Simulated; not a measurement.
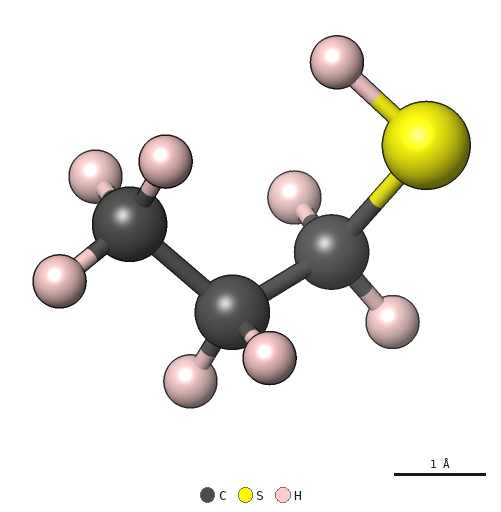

C3H8S (coarse preliminary run), before the relaxation. The picture is a ball-and-stick view, seen at a tilt.

The start comes from a force field.

These are results of RKS PBE-D4/def2-SVP, not measurements.

Input
```yaml
crystal:
  periodic: [false, false, false]
  atoms:
    - {symbol: C, position_ang: [-1.312800, -0.360700, -0.299000]}
    - {symbol: C, position_ang: [0.035600, -0.696100, 0.411800]}
    - {symbol: C, position_ang: [1.210500, 0.190200, -0.020900]}
    - {symbol: S, position_ang: [1.023200, 1.949200, 0.578200]}
    - {symbol: H, position_ang: [-1.144100, -0.348000, -1.373100]}
    - {symbol: H, position_ang: [-1.670100, 0.599200, 0.050800]}
    - {symbol: H, position_ang: [-2.005300, -1.156900, -0.017800]}
    - {symbol: H, position_ang: [0.291600, -1.717900, 0.145900]}
    - {symbol: H, position_ang: [-0.092100, -0.681700, 1.467400]}
    - {symbol: H, position_ang: [2.169900, -0.213900, 0.379500]}
    - {symbol: H, position_ang: [1.340100, 0.246200, -1.154100]}
    - {symbol: H, position_ang: [-0.028800, 2.245200, -0.229300]}
basis:
  gaussian: {orbitals: def2-SVP}
hamiltonian: {xc: pbe, dispersion: d4}
relax: {f_tol: 0.03, max_steps: 200}
```

Predict the outcome.

Answer. The atom that moves furthest after the best rigid fit is H12 (0.13 Å). By element the largest moves are H 0.13 Å, C 0.06 Å, S 0.02 Å. Some distances before and after: C2–H9 1.063 → 1.111 Å, C1–C2 1.561 → 1.528 Å, C3–H11 1.142 → 1.110 Å, C1–H6 1.082 → 1.110 Å. Bond angles that change, for instance: C2–C1–H7 105.9° → 111.5°, S4–C3–H10 108.2° → 103.8°, H6–C1–H7 110.7° → 107.4°. Over 4 geometry steps the energy falls by 0.177 eV. The largest force component goes from 2.2 to 0.025 eV/Å.

History of the run:

```tsv
step	E − E(0), eV	largest force component, eV/Å
0	0.0000	2.1850
1	-0.1537	0.7319
2	-0.1747	0.1614
3	-0.1767	0.0546
4	-0.1772	0.0252
```

Final geometry:

```xyz
12

C    -1.2971   -0.3844   -0.2694
C     0.0464   -0.7365    0.3677
C     1.1899    0.2097   -0.0090
S     1.0000    1.9437    0.5780
H    -1.2286   -0.3643   -1.3781
H    -1.6451    0.6140    0.0678
H    -2.0809   -1.1190    0.0039
H     0.3465   -1.7653    0.0659
H    -0.0537   -0.7518    1.4744
H     2.1395   -0.1239    0.4571
H     1.3608    0.2190   -1.1062
H     0.0400    2.3136   -0.3127
```

After the run, drawn alike:

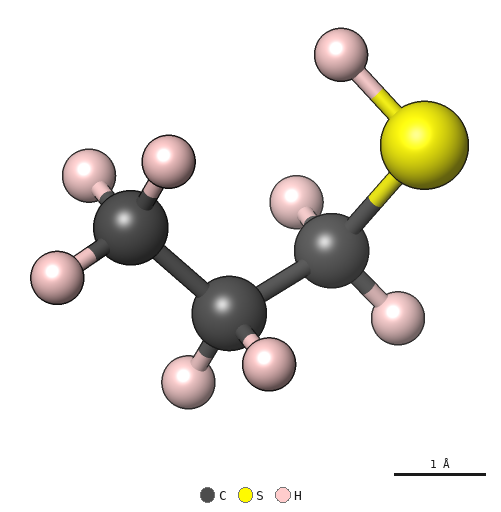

Run time: a run of the calculation behind this (12 atoms in its input) took 4.6 s of wall time on 4 threads of Intel Xeon Platinum 8488C. Launch command: `dft run in.yaml --threads 4 --pin off --events-out ev --progress --plain --max-ram 10444MiB`. The host was shared, and the program was a development build.
